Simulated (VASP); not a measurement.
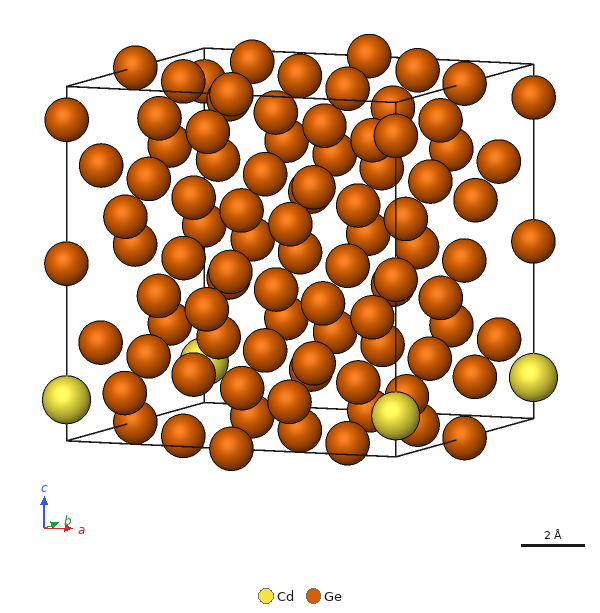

**Figure 1.** The input geometry (spheres-only view of the cell of the calculation, seen slightly off an axis). An atom can appear more than once, as a periodic image.

Run report: CdGe$_{64}$, geometry relaxation (part 1 of 6)

The run: geometry relaxation of CdGe$_{64}$ (defect cell, 65 atoms in the cell). Method and program: Kohn-Sham DFT of a periodic cell, PBEsol, VASP PAW PBE potentials, minimal (VASP 6.6.1).

The run did not end well.

INCAR:
```
PREC = Accurate
ENCUT = 360
EDIFF = 1E-6
ISMEAR = 0
SIGMA = 0.02
LREAL = False
LASPH = True
NELM = 100
ALGO = Normal
ISIF = 2
LWAVE = False
LCHARG = False
GGA = PS
IBRION = 2
NSW = 40
EDIFFG = -0.005
NELECT = 268
```

KPOINTS:
```
Automatic mesh
0
Gamma
  2 2 2
```

POSCAR:
```
CdGe64
1.0
   11.3800000000      0.0000000000      0.0000000000
    0.0000000000     11.3800000000      0.0000000000
    0.0000000000      0.0000000000     11.3800000000
Cd Ge
1 64
Direct
    0.9997322900      0.0001164000      0.1159160100
    0.0004685600      0.9996486300      0.9059205400
    0.9990344400      0.2493717100      0.2501992200
    0.2496497000      0.9987333500      0.2497824300
    0.2496189400      0.2506408500      0.9982320800
    0.1242564500      0.1262227200      0.1269723900
    0.1233952100      0.3756847900      0.3739586500
    0.3740900700      0.1240741100      0.3745513200
    0.3760581700      0.3757565500      0.1250628100
    0.9996141800      0.0000034900      0.4998875100
    0.0008421800      0.2493293000      0.7499934200
    0.2498926700      0.9999444500      0.7502646600
    0.2502099000      0.2514175400      0.4999077400
    0.1266582600      0.1246752000      0.6244926700
    0.1251069800      0.3753774600      0.8752863100
    0.3763720000      0.1262099200      0.8755250700
    0.3746428300      0.3748931500      0.6265009500
    0.0002349600      0.4986080300      0.9992677200
    0.9993867100      0.7512235800      0.2498862000
    0.2524001100      0.5006973000      0.2501325400
    0.2495373100      0.7510324000      0.9997443800
    0.1241248200      0.6256033300      0.1250135500
    0.1262627200      0.8749218500      0.3719631600
    0.3758382700      0.6230059400      0.3766340800
    0.3769341900      0.8745465200      0.1237631500
    0.9985163800      0.5009267100      0.4997853600
    0.9993645700      0.7497415000      0.7522178900
    0.2503684100      0.5007919200      0.7508250300
    0.2510815100      0.7511271000      0.4992455200
    0.1247714800      0.6241921100      0.6242447800
    0.1262122200      0.8744671600      0.8749159500
    0.3742642600      0.6243698400      0.8758370700
    0.3745269800      0.8744880100      0.6255241300
    0.5005314900      0.0008415100      0.0001813400
    0.4981376200      0.2506693400      0.2505292000
    0.7510812100      0.9991011000      0.2526769600
    0.7486912700      0.2507719900      0.0000488000
    0.6244826900      0.1258666900      0.1247011400
    0.6225196900      0.3737604100      0.3754860100
    0.8773766000      0.1234269800      0.3749820000
    0.8765406000      0.3756444600      0.1246011100
    0.4984899900      0.9981085100      0.4992057600
    0.4996087700      0.2476115600      0.7482014100
    0.7503224600      0.9995656700      0.7491984100
    0.7495672400      0.2491370400      0.5009849700
    0.6267415400      0.1272020700      0.6257537700
    0.6257934400      0.3765537300      0.8768461400
    0.8765559700      0.1262873800      0.8743260300
    0.8733012100      0.3759314900      0.6249003500
    0.4999408800      0.4990554800      0.9986184600
    0.5014890300      0.7504939100      0.2488689900
    0.7504146100      0.5003245300      0.2505541800
    0.7523716200      0.7499631500      0.9986411100
    0.6250388100      0.6243136000      0.1255825500
    0.6252235800      0.8753679700      0.3743978200
    0.8754393000      0.6244581400      0.3755493000
    0.8746803500      0.8738123100      0.1255294100
    0.4992501700      0.5015333300      0.5004704000
    0.5004966800      0.7501076200      0.7499369700
    0.7474654500      0.5012978800      0.7491356700
    0.7510155000      0.7493219400      0.4998480100
    0.6247619200      0.6238971700      0.6248176500
    0.6255058500      0.8745601600      0.8736576100
    0.8743912800      0.6252652900      0.8762182700
    0.8758877300      0.8753052100      0.6239427300
```

Command:
```bash
cat potpaw_PBE.64/Cd/POTCAR potpaw_PBE.64/Ge/POTCAR > POTCAR
mpirun -np 8 vasp_std > vasp.out
```

OSZICAR:
```
N       E                     dE             d eps       ncg     rms          rms(c)
DAV:   1     0.893059925930E+03    0.89306E+03   -0.81015E+04  2688   0.976E+02
DAV:   2    -0.212476804123E+03   -0.11055E+04   -0.10608E+04  3144   0.177E+02
DAV:   3    -0.306614496545E+03   -0.94138E+02   -0.92236E+02  3200   0.506E+01
DAV:   4    -0.309255501981E+03   -0.26410E+01   -0.25995E+01  3288   0.806E+00
DAV:   5    -0.309329621288E+03   -0.74119E-01   -0.73885E-01  3272   0.113E+00    0.207E+01
DAV:   6    -0.305830938738E+03    0.34987E+01   -0.29853E+00  3144   0.966E+00    0.138E+01
DAV:   7    -0.304448487264E+03    0.13825E+01   -0.42542E+00  3056   0.470E+00    0.276E+00
DAV:   8    -0.304450346625E+03   -0.18594E-02   -0.71458E-01  3064   0.402E+00    0.177E+00
DAV:   9    -0.304453816360E+03   -0.34697E-02   -0.51285E-02  3168   0.918E-01    0.833E-01
DAV:  10    -0.304457907259E+03   -0.40909E-02   -0.17676E-02  3104   0.427E-01    0.292E-01
DAV:  11    -0.304457741945E+03    0.16531E-03   -0.66187E-03  3072   0.475E-01    0.739E-02
DAV:  12    -0.304457869667E+03   -0.12772E-03   -0.13972E-03  3128   0.820E-02    0.328E-02
DAV:  13    -0.304457914415E+03   -0.44749E-04   -0.12299E-04  3232   0.267E-02    0.193E-02
DAV:  14    -0.304457925206E+03   -0.10791E-04   -0.17230E-05  3008   0.996E-03    0.689E-03
DAV:  15    -0.304457925781E+03   -0.57511E-06   -0.33577E-06  2576   0.645E-03
   1 F= -.30445793E+03 E0= -.30445607E+03  d E =-.304458E+03
       N       E                     dE             d eps       ncg     rms          rms(c)
DAV:   1    -0.307064410875E+03   -0.26065E+01   -0.16217E+02  2840   0.227E+01    0.875E+00
DAV:   2    -0.308274210850E+03   -0.12098E+01   -0.13934E+01  3200   0.598E+00    0.433E+00
DAV:   3    -0.308208589889E+03    0.65621E-01   -0.32495E-01  3168   0.122E+00    0.228E+00
DAV:   4    -0.308200350561E+03    0.82393E-02   -0.10771E-01  3160   0.619E-01    0.738E-01
DAV:   5    -0.308200347038E+03    0.35223E-05   -0.96744E-03  3136   0.190E-01    0.223E-01
DAV:   6    -0.308199813488E+03    0.53355E-03   -0.23010E-03  3208   0.942E-02    0.840E-02
DAV:   7    -0.308199839510E+03   -0.26022E-04   -0.82912E-04  3144   0.484E-02    0.314E-02
DAV:   8    -0.308199835221E+03    0.42883E-05   -0.49645E-05  3160   0.135E-02    0.148E-02
DAV:   9    -0.308199835744E+03   -0.52287E-06   -0.12675E-05  3240   0.604E-03    0.377E-03
DAV:  10    -0.308199835856E+03   -0.11204E-06   -0.99250E-07  1880   0.193E-03
   2 F= -.30819984E+03 E0= -.30819907E+03  d E =-.374191E+01
       N       E                     dE             d eps       ncg     rms          rms(c)
DAV:   1    -0.308664679353E+03   -0.46484E+00   -0.19071E+01  2704   0.782E+00    0.211E+00
DAV:   2    -0.308815670561E+03   -0.15099E+00   -0.17106E+00  3176   0.195E+00    0.109E+00
DAV:   3    -0.308808171472E+03    0.74991E-02   -0.31137E-02  3192   0.340E-01    0.586E-01
DAV:   4    -0.308806711883E+03    0.14596E-02   -0.12742E-02  3120   0.195E-01    0.167E-01
DAV:   5    -0.308806705449E+03    0.64343E-05   -0.98140E-04  3128   0.617E-02    0.668E-02
DAV:   6    -0.308806670708E+03    0.34741E-04   -0.19850E-04  3232   0.246E-02    0.249E-02
DAV:   7    -0.308806668945E+03    0.17627E-05   -0.49120E-05  3168   0.123E-02    0.708E-03
DAV:   8    -0.308806669180E+03   -0.23425E-06   -0.50396E-06  2816   0.373E-03
   3 F= -.30880667E+03 E0= -.30880625E+03  d E =-.434874E+01
       N       E                     dE             d eps       ncg     rms          rms(c)
DAV:   1    -0.309508701732E+03   -0.70203E+00   -0.55463E+01  2736   0.134E+01    0.178E+00
DAV:   2    -0.309719367657E+03   -0.21067E+00   -0.23364E+00  3168   0.248E+00    0.800E-01
DAV:   3    -0.309715792839E+03    0.35748E-02   -0.45775E-02  3256   0.422E-01    0.465E-01
DAV:   4    -0.309713579494E+03    0.22133E-02   -0.93695E-03  3184   0.174E-01    0.178E-01
DAV:   5    -0.309713611478E+03   -0.31984E-04   -0.16279E-03  3120   0.736E-02    0.687E-02
DAV:   6    -0.309713581483E+03    0.29994E-04   -0.15699E-04  3184   0.255E-02    0.294E-02
DAV:   7    -0.309713578844E+03    0.26395E-05   -0.66415E-05  3208   0.153E-02    0.997E-03
DAV:   8    -0.309713579125E+03   -0.28108E-06   -0.57931E-06  2928   0.470E-03
   4 F= -.30971358E+03 E0= -.30971356E+03  d E =-.906910E+00
       N       E                     dE             d eps       ncg     rms          rms(c)
DAV:   1    -0.309737655803E+03   -0.24077E-01   -0.48928E+00  2760   0.389E+00    0.507E-01
DAV:   2    -0.309754880172E+03   -0.17224E-01   -0.19181E-01  3160   0.711E-01    0.215E-01
DAV:   3    -0.309754667287E+03    0.21289E-03   -0.38977E-03  3280   0.126E-01    0.121E-01
DAV:   4    -0.309754505436E+03    0.16185E-03   -0.71829E-04  3192   0.488E-02    0.477E-02
DAV:   5    -0.309754505997E+03   -0.56104E-06   -0.12610E-04  3128   0.206E-02    0.185E-02
DAV:   6    -0.309754503481E+03    0.25162E-05   -0.11766E-05  3208   0.718E-03    0.859E-03
DAV:   7    -0.309754503260E+03    0.22102E-06   -0.55842E-06  3032   0.434E-03
   5 F= -.30975450E+03 E0= -.30975449E+03  d E =-.947834E+00
       N       E                     dE             d eps       ncg     rms          rms(c)
DAV:   1    -0.309929366663E+03   -0.17486E+00   -0.14303E+01  2704   0.666E+00    0.906E-01
DAV:   2    -0.309973407654E+03   -0.44041E-01   -0.49091E-01  3192   0.118E+00    0.461E-01
DAV:   3    -0.309971871627E+03    0.15360E-02   -0.77204E-03  3200   0.186E-01    0.267E-01
DAV:   4    -0.309971406514E+03    0.46511E-03   -0.35970E-03  3200   0.105E-01    0.825E-02
DAV:   5    -0.309971394832E+03    0.11681E-04   -0.38841E-04  3152   0.408E-02    0.398E-02
DAV:   6    -0.309971389810E+03    0.50222E-05   -0.58695E-05  3280   0.139E-02    0.157E-02
DAV:   7    -0.309971389353E+03    0.45757E-06   -0.14900E-05  3224   0.672E-03    0.364E-03
DAV:   8    -0.309971389398E+03   -0.45131E-07   -0.13509E-06  1952   0.205E-03
   6 F= -.30997139E+03 E0= -.30997138E+03  d E =-.216886E+00
       N       E                     dE             d eps       ncg     rms          rms(c)
DAV:   1    -0.309993458596E+03   -0.22069E-01   -0.69942E+00  2704   0.460E+00    0.619E-01
```

Parts of OUTCAR:
```
PREC = Accurate
   ENCUT = 360
   EDIFF = 1E-6
   ISMEAR = 0
   LREAL = False
   LASPH = True
   NELM = 100
   ISIF = 2
   GGA = PS
   IBRION = 2
   NSW = 40
   EDIFFG = -0.005
   NELECT = 268

 ion  position               nearest neighbor table
   1  1.000  0.000  0.116-   6 2.02  57 2.03   2 2.39  19 3.22   3 3.22   4 3.23  36 3.23
   2  0.000  1.000  0.906-  48 2.05  31 2.05   1 2.39
   3  0.999  0.249  0.250-   6 2.44  40 2.45  41 2.46   7 2.46   1 3.22
   4  0.250  0.999  0.250-  23 2.43   8 2.46   6 2.47  25 2.48   1 3.23
   5  0.250  0.251  0.998-  15 2.45  16 2.46   9 2.49   6 2.49
   6  0.124  0.126  0.127-   1 2.02   3 2.44   4 2.47   5 2.49
   7  0.123  0.376  0.374-   3 2.46  26 2.47  13 2.48  20 2.48
   8  0.374  0.124  0.375-   4 2.46  35 2.46  42 2.46  13 2.47
   9  0.376  0.376  0.125-  35 2.45  50 2.45  20 2.46   5 2.49
  10  1.000  0.000  0.500-  40 2.43  65 2.45  14 2.47  23 2.49
  11  0.001  0.249  0.750-  48 2.44  15 2.47  14 2.47  49 2.49
  12  0.250  1.000  0.750-  14 2.46  31 2.46  33 2.46  16 2.48
  13  0.250  0.251  0.500-  17 2.46  14 2.46   8 2.47   7 2.48
  14  0.127  0.125  0.624-  12 2.46  13 2.46  11 2.47  10 2.47
  15  0.125  0.375  0.875-  18 2.44   5 2.45  28 2.46  11 2.47
  16  0.376  0.126  0.876-  43 2.44   5 2.46  34 2.46  12 2.48
  17  0.375  0.375  0.627-  43 2.46  28 2.46  13 2.46  58 2.48
  18  0.000  0.499  0.999-  41 2.44  15 2.44  64 2.47  22 2.47
  19  0.999  0.751  0.250-  57 2.44  23 2.45  22 2.47  56 2.47   1 3.22
  20  0.252  0.501  0.250-  24 2.45   9 2.46   7 2.48  22 2.49
  21  0.250  0.751  1.000-  31 2.44  25 2.46  32 2.47  22 2.47
  22  0.124  0.626  0.125-  19 2.47  21 2.47  18 2.47  20 2.49
  23  0.126  0.875  0.372-   4 2.43  19 2.45  29 2.47  10 2.49
  24  0.376  0.623  0.377-  58 2.42  20 2.45  29 2.47  51 2.50
  25  0.377  0.875  0.124-  34 2.45  51 2.46  21 2.46   4 2.48
  26  0.999  0.501  0.500-  56 2.44  30 2.46  49 2.47   7 2.47
  27  0.999  0.750  0.752-  64 2.45  31 2.46  65 2.48  30 2.49
  28  0.250  0.501  0.751-  32 2.45  17 2.46  15 2.46  30 2.47
  29  0.251  0.751  0.499-  33 2.45  24 2.47  23 2.47  30 2.49
  30  0.125  0.624  0.624-  26 2.46  28 2.47  29 2.49  27 2.49
  31  0.126  0.874  0.875-   2 2.05  21 2.44  12 2.46  27 2.46
  32  0.374  0.624  0.876-  28 2.45  50 2.46  21 2.47  59 2.48
  33  0.375  0.874  0.626-  29 2.45  42 2.46  59 2.46  12 2.46
  34  0.501  0.001  0.000-  25 2.45  38 2.45  16 2.46  63 2.48
  35  0.498  0.251  0.251-  39 2.45   9 2.45   8 2.46  38 2.48
  36  0.751  0.999  0.253-  55 2.44  40 2.45  57 2.47  38 2.51   1 3.23
  37  0.749  0.251  0.000-  47 2.44  38 2.46  41 2.48  48 2.48
  38  0.624  0.126  0.125-  34 2.45  37 2.46  35 2.48  36 2.51
  39  0.623  0.374  0.375-  35 2.45  58 2.47  45 2.48  52 2.49
  40  0.877  0.123  0.375-  10 2.43   3 2.45  36 2.45  45 2.49
  41  0.877  0.376  0.125-  18 2.44   3 2.46  52 2.48  37 2.48
  42  0.498  0.998  0.499-  33 2.46  55 2.46   8 2.46  46 2.52
  43  0.500  0.248  0.748-  46 2.43  16 2.44  17 2.46  47 2.52
  44  0.750  1.000  0.749-  63 2.46  46 2.46  65 2.46  48 2.48
  45  0.750  0.249  0.501-  46 2.43  49 2.46  39 2.48  40 2.49
  46  0.627  0.127  0.626-  45 2.43  43 2.43  44 2.46  42 2.52
  47  0.626  0.377  0.877-  50 2.43  37 2.44  60 2.46  43 2.52
  48  0.877  0.126  0.874-   2 2.05  11 2.44  44 2.48  37 2.48
  49  0.873  0.376  0.625-  45 2.46  26 2.47  60 2.47  11 2.49
  50  0.500  0.499  0.999-  47 2.43   9 2.45  32 2.46  54 2.48
  51  0.501  0.750  0.249-  54 2.45  25 2.46  55 2.46  24 2.50
  52  0.750  0.500  0.251-  56 2.46  54 2.46  41 2.48  39 2.49
  53  0.752  0.750  0.999-  64 2.43  57 2.45  63 2.47  54 2.50
  54  0.625  0.624  0.126-  51 2.45  52 2.46  50 2.48  53 2.50
  55  0.625  0.875  0.374-  36 2.44  51 2.46  42 2.46  61 2.48
  56  0.875  0.624  0.376-  26 2.44  61 2.45  52 2.46  19 2.47
  57  0.875  0.874  0.126-   1 2.03  19 2.44  53 2.45  36 2.47
  58  0.499  0.502  0.500-  24 2.42  62 2.45  39 2.47  17 2.48
  59  0.500  0.750  0.750-  63 2.45  33 2.46  62 2.47  32 2.48
  60  0.747  0.501  0.749-  62 2.43  47 2.46  49 2.47  64 2.48
  61  0.751  0.749  0.500-  56 2.45  65 2.46  62 2.47  55 2.48
  62  0.625  0.624  0.625-  60 2.43  58 2.45  59 2.47  61 2.47
  63  0.626  0.875  0.874-  59 2.45  44 2.46  53 2.47  34 2.48
  64  0.874  0.625  0.876-  53 2.43  27 2.45  18 2.47  60 2.48
  65  0.876  0.875  0.624-  10 2.45  61 2.46  44 2.46  27 2.48

  LATTYP: Found a simple cubic cell.
 ALAT       =    11.3800000000

  Lattice vectors:

 A1 = (  11.3800000000,   0.0000000000,   0.0000000000)
 A2 = (   0.0000000000,  11.3800000000,   0.0000000000)
 A3 = (   0.0000000000,   0.0000000000,  11.3800000000)

Analysis of symmetry for initial positions (statically):
=====================================================================
 Subroutine PRICEL returns:
 Original cell was already a primitive cell.

 Routine SETGRP: Setting up the symmetry group for a
 simple cubic supercell.

 Subroutine GETGRP returns: Found  1 space group operations
 (whereof  1 operations were pure point group operations)
 out of a pool of 48 trial point group operations.

The static configuration has the point symmetry C_1 .

Analysis of symmetry for dynamics (positions and initial velocities):
=====================================================================
 Subroutine PRICEL returns:
 Original cell was already a primitive cell.

 Routine SETGRP: Setting up the symmetry group for a
 simple cubic supercell.

 Subroutine GETGRP returns: Found  1 space group operations
 (whereof  1 operations were pure point group operations)
 out of a pool of 48 trial point group operations.

The dynamic configuration has the point symmetry C_1 .

 Subroutine INISYM returns: Found  1 space group operations
 (whereof  1 operations are pure point group operations),
 and found     1 'primitive' translations

----------------------------------------------------------------------------------------

                                     Primitive cell

  volume of cell :    1473.7601

  direct lattice vectors                    reciprocal lattice vectors
    11.380000000  0.000000000  0.000000000     0.087873462  0.000000000  0.000000000
     0.000000000 11.380000000  0.000000000     0.000000000  0.087873462  0.000000000
     0.000000000  0.000000000 11.380000000     0.000000000  0.000000000  0.087873462

  length of vectors
    11.380000000 11.380000000 11.380000000     0.087873462  0.087873462  0.087873462

  position of ions in fractional coordinates (direct lattice)
     0.999732290  0.000116400  0.115916010
     0.000468560  0.999648630  0.905920540
     0.999034440  0.249371710  0.250199220
     0.249649700  0.998733350  0.249782430
     0.249618940  0.250640850  0.998232080
     0.124256450  0.126222720  0.126972390
     0.123395210  0.375684790  0.373958650
     0.374090070  0.124074110  0.374551320
     0.376058170  0.375756550  0.125062810
     0.999614180  0.000003490  0.499887510
     0.000842180  0.249329300  0.749993420
     0.249892670  0.999944450  0.750264660
     0.250209900  0.251417540  0.499907740
     0.126658260  0.124675200  0.624492670
     0.125106980  0.375377460  0.875286310
     0.376372000  0.126209920  0.875525070
     0.374642830  0.374893150  0.626500950
     0.000234960  0.498608030  0.999267720
     0.999386710  0.751223580  0.249886200
     0.252400110  0.500697300  0.250132540
     0.249537310  0.751032400  0.999744380
     0.124124820  0.625603330  0.125013550
     0.126262720  0.874921850  0.371963160
     0.375838270  0.623005940  0.376634080
     0.376934190  0.874546520  0.123763150
     0.998516380  0.500926710  0.499785360
     0.999364570  0.749741500  0.752217890
     0.250368410  0.500791920  0.750825030
     0.251081510  0.751127100  0.499245520
     0.124771480  0.624192110  0.624244780
     0.126212220  0.874467160  0.874915950
     0.374264260  0.624369840  0.875837070
     0.374526980  0.874488010  0.625524130
     0.500531490  0.000841510  0.000181340
     0.498137620  0.250669340  0.250529200
     0.751081210  0.999101100  0.252676960
     0.748691270  0.250771990  0.000048800
     0.624482690  0.125866690  0.124701140
     0.622519690  0.373760410  0.375486010
     0.877376600  0.123426980  0.374982000
     0.876540600  0.375644460  0.124601110
     0.498489990  0.998108510  0.499205760
     0.499608770  0.247611560  0.748201410
     0.750322460  0.999565670  0.749198410
     0.749567240  0.249137040  0.500984970
     0.626741540  0.127202070  0.625753770
     0.625793440  0.376553730  0.876846140
     0.876555970  0.126287380  0.874326030
     0.873301210  0.375931490  0.624900350
     0.499940880  0.499055480  0.998618460
     0.501489030  0.750493910  0.248868990
     0.750414610  0.500324530  0.250554180
```

The PBEsol relaxation behind this (65 atoms in its input) was stopped at its time limit after 30 min of wall time on 8 MPI ranks of Intel Xeon 6975P-C (Granite Rapids). The host was shared, so the time is rough.
